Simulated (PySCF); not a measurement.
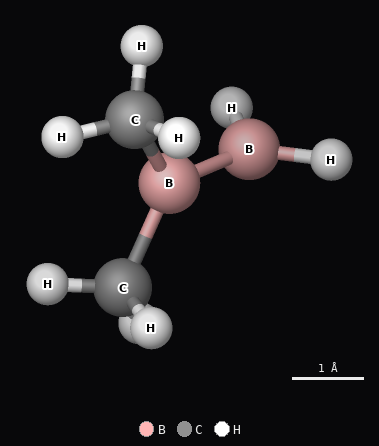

Fig. 1: The input geometry (ball-and-stick view, seen at a tilt). Bond lengths as drawn: B–B 1.60 Å, B–C 1.60 to 1.63 Å, B–H 1.18 to 1.20 Å and C–H 1.06 to 1.10 Å.

# Run report: C$_{2}$H$_{8}$B$_{2}$, geometry relaxation

System: C$_{2}$H$_{8}$B$_{2}$.
Method: PBE0-D3(BJ)/def2-SVP geometry optimisation, gas phase (PySCF 2.14.0).

It belongs to a series of runs on one base structure; here: H on B replaced by BMe2.

**What the program printed**
```
step   0  E = -130.41582805  max force = 0.038657
step   1  E = -130.42169783  max force = 0.007136
step   2  E = -130.42188438  max force = 0.001792
step   3  E = -130.42189942  max force = 0.000258
step   4  E = -130.42190315  max force = 0.000300
optimisation converged
```

**Trajectory as extended XYZ (Å, eV, eV/Å), 5 frames, from step=0 to step=4**
```
12
Properties=species:S:1:pos:R:3:forces:R:3 step=0 energy=-3548.79544
B    -0.7430    1.5602    0.3637   -0.4675   0.8156  -0.1939
B    -0.0763    0.1513   -0.0096    1.2853  -1.6697  -0.3631
C    -0.9401   -1.1542   -0.3264    1.4891   0.5401   0.0590
C     1.5403   -0.0413   -0.0122   -1.9878   0.0758   0.4821
H    -1.0116    2.3913   -0.4623    0.0250   0.1458  -0.3124
H    -1.0540    1.8984    1.4533   -0.1096   0.1175   0.7830
H    -0.3996   -1.8604   -0.9681    0.0105  -0.0757  -0.1684
H    -1.0785   -1.6620    0.6224   -0.1451  -0.2960   0.6798
H    -1.9032   -0.9450   -0.7219   -1.3115   0.1420  -0.5360
H     2.0775    0.8772    0.0508    0.7710   0.9728   0.0734
H     1.7732   -0.6410    0.8717    0.1195  -0.2292   0.3224
H     1.8548   -0.6029   -0.8704    0.3212  -0.5392  -0.8259
12
Properties=species:S:1:pos:R:3:forces:R:3 step=1 energy=-3548.95516
B    -0.8748    1.5206    0.4505    0.1775  -0.2975  -0.0483
B    -0.1665    0.0415    0.0750   -0.1519   0.3669   0.1249
C    -1.0384   -1.2328   -0.2359   -0.2813  -0.0195  -0.0341
C     1.4074   -0.0939    0.1047    0.1136   0.0528  -0.1339
H    -1.0901    2.3408   -0.4140   -0.0312   0.0604  -0.0577
H    -1.1682    1.8572    1.5773   -0.0201   0.0014   0.0354
H    -0.5392   -1.9546   -0.8990    0.0269  -0.0609  -0.0339
H    -1.1770   -1.7462    0.7383    0.0133   0.0364  -0.0501
H    -2.0576   -1.0299   -0.6209    0.2406  -0.0418   0.0937
H     1.9808    0.8473    0.1796   -0.0848  -0.1478  -0.0096
H     1.6602   -0.7043    0.9924    0.0016  -0.0153  -0.0064
H     1.7683   -0.6676   -0.7710   -0.0043   0.0647   0.1199
12
Properties=species:S:1:pos:R:3:forces:R:3 step=2 energy=-3548.96024
B    -0.8685    1.5201    0.4474    0.0049  -0.0787  -0.0259
B    -0.1712    0.0488    0.0744   -0.0228   0.0921   0.0181
C    -1.0383   -1.2328   -0.2361   -0.0456  -0.0136  -0.0154
C     1.4036   -0.0924    0.1029    0.0203   0.0007  -0.0326
H    -1.0928    2.3459   -0.4147    0.0057   0.0014   0.0014
H    -1.1642    1.8514    1.5768    0.0044   0.0032   0.0075
H    -0.5357   -1.9585   -0.8961    0.0058   0.0068   0.0104
H    -1.1753   -1.7409    0.7390    0.0062   0.0059   0.0025
H    -2.0516   -1.0357   -0.6195    0.0294  -0.0037   0.0100
H     1.9777    0.8426    0.1811   -0.0033  -0.0132   0.0065
H     1.6530   -0.7060    0.9895   -0.0059  -0.0072   0.0024
H     1.7683   -0.6643   -0.7678    0.0010   0.0064   0.0153
12
Properties=species:S:1:pos:R:3:forces:R:3 step=3 energy=-3548.96065
B    -0.8709    1.5168    0.4448    0.0030   0.0133  -0.0001
B    -0.1714    0.0516    0.0721    0.0116   0.0079   0.0003
C    -1.0387   -1.2311   -0.2354    0.0105  -0.0128  -0.0009
C     1.4040   -0.0917    0.1015   -0.0105  -0.0071  -0.0046
H    -1.0949    2.3445   -0.4158   -0.0034  -0.0044   0.0035
H    -1.1639    1.8474    1.5756   -0.0031  -0.0023  -0.0029
H    -0.5341   -1.9582   -0.8921    0.0016   0.0010   0.0044
H    -1.1744   -1.7352    0.7418    0.0020   0.0017   0.0058
H    -2.0507   -1.0359   -0.6192   -0.0115   0.0021  -0.0063
H     1.9801    0.8409    0.1845    0.0045   0.0074   0.0056
H     1.6490   -0.7086    0.9873   -0.0054  -0.0038   0.0014
H     1.7706   -0.6624   -0.7683    0.0008  -0.0031  -0.0064
12
Properties=species:S:1:pos:R:3:forces:R:3 step=4 energy=-3548.96075
B    -0.8710    1.5178    0.4434   -0.0105   0.0154   0.0019
B    -0.1711    0.0533    0.0709    0.0119  -0.0080  -0.0040
C    -1.0375   -1.2308   -0.2349    0.0084  -0.0026   0.0043
C     1.4037   -0.0920    0.1008   -0.0018  -0.0030   0.0009
H    -1.0979    2.3454   -0.4162   -0.0003  -0.0016   0.0003
H    -1.1650    1.8470    1.5743    0.0000  -0.0015  -0.0014
H    -0.5312   -1.9591   -0.8887    0.0006  -0.0003   0.0016
H    -1.1730   -1.7319    0.7440   -0.0010   0.0018   0.0025
H    -2.0495   -1.0376   -0.6200   -0.0079   0.0000  -0.0042
H     1.9815    0.8393    0.1872    0.0031   0.0029   0.0032
H     1.6455   -0.7117    0.9856   -0.0022  -0.0025  -0.0008
H     1.7703   -0.6617   -0.7697   -0.0002  -0.0004  -0.0044
```

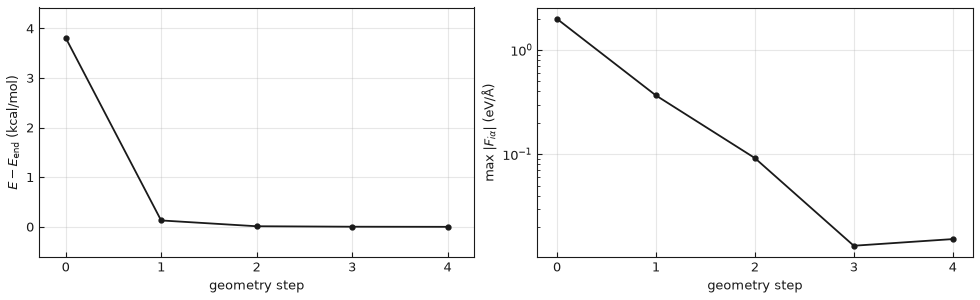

Fig. 2: Progress of the relaxation, step by step (steps are counted from 0).

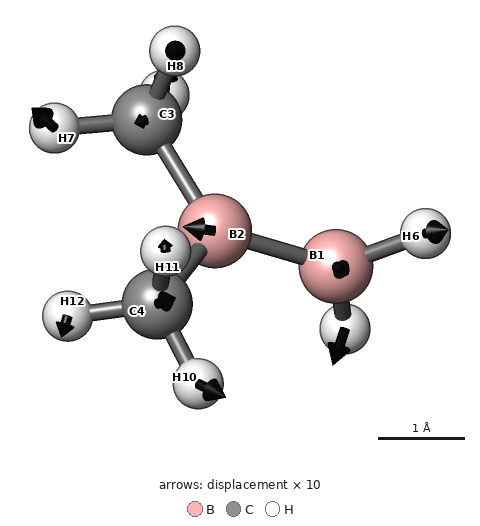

Fig. 3: The starting structure with the displacements as black arrows, magnified 10 times (ball-and-stick view, seen at a tilt). The two geometries are laid on each other by the best rigid fit. The atom that moves furthest after the best rigid fit is H5 (0.047 Å). Largest moves by element: H 0.047 Å, B 0.040 Å, C 0.030 Å. Distances before and after: B1–B2 1.603 → 1.665 Å, B2–C4 1.628 → 1.582 Å, C3–H9 1.062 → 1.100 Å, C4–H10 1.066 → 1.099 Å. Among the angles that change: H5–B1–H6 112.1° → 115.4°, B2–C4–H10 113.5° → 116.5°, C3–B2–C4 116.1° → 118.4°. After 4 geometry steps the energy has fallen by 3.81 kcal/mol. Largest force component: 2 eV/Å at the start, 0.015 eV/Å at the end. (Atoms are counted from 1 in the order of the input.)

This output came from the following input.

**Input**
```
{"job": {"xc": "PBE0", "basis": "def2-SVP", "d3": "d3bj", "grid": 1, "shake": 0.01, "kind": "geom"}, "charge": 0, "multiplicity": 1}
B     -0.742970     1.560240     0.363740
B     -0.076320     0.151300    -0.009620
C     -0.940110    -1.154150    -0.326400
C      1.540340    -0.041270    -0.012210
H     -1.011620     2.391340    -0.462350
H     -1.054000     1.898400     1.453300
H     -0.399560    -1.860450    -0.968110
H     -1.078470    -1.662010     0.622440
H     -1.903160    -0.944960    -0.721940
H      2.077490     0.877230     0.050850
H      1.773250    -0.641020     0.871660
H      1.854810    -0.602930    -0.870370
```

The first line tells a small driver script what to run in PySCF; the rest is the geometry in Å.

Launch command:
```bash
OMP_NUM_THREADS=1 python <driver script> task.json out
```

**Summary**

- outcome: converged
- total energy: −130.421903 hartree
- dipole moment: 0.81 D
- point group: C1
- hardware: 1 CPU thread, shared host
- wall time: 13 s
- peak memory: 0.4 GiB

Hardware: one thread of Arm Neoverse V1. The machine was shared with other jobs.
